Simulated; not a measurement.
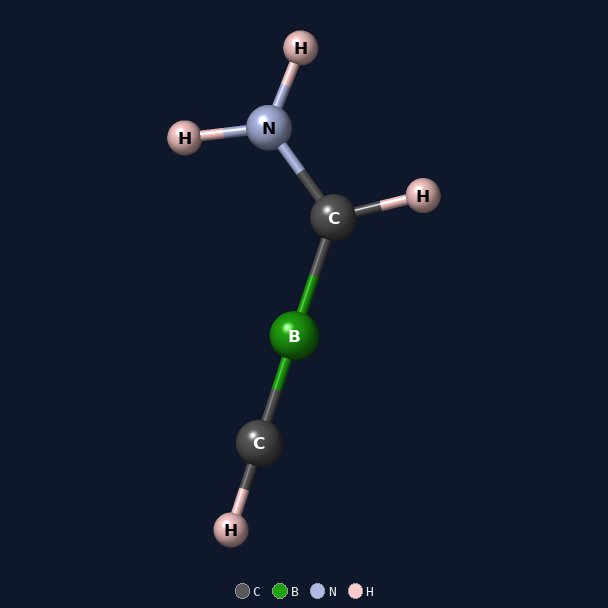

(Drawn from a calculation with the program.)

Ball-and-stick drawing of a structure.

### Which formula does it have?

C2H4BN, 8 atoms: 2 carbon, 4 hydrogen, 1 boron and 1 nitrogen.

### Count the bonded pairs by element.

2 C–B, 2 C–H, 2 N–H, 1 C–N. Sticks follow a distance rule.

### Give the symmetry (Schoenflies symbol).

Cs.

Time and hardware: a run of the calculation behind this (8 atoms in its input) took 10 s on 2 threads of Intel Xeon Platinum 8259CL. The host was shared with other jobs. The program was a development build.
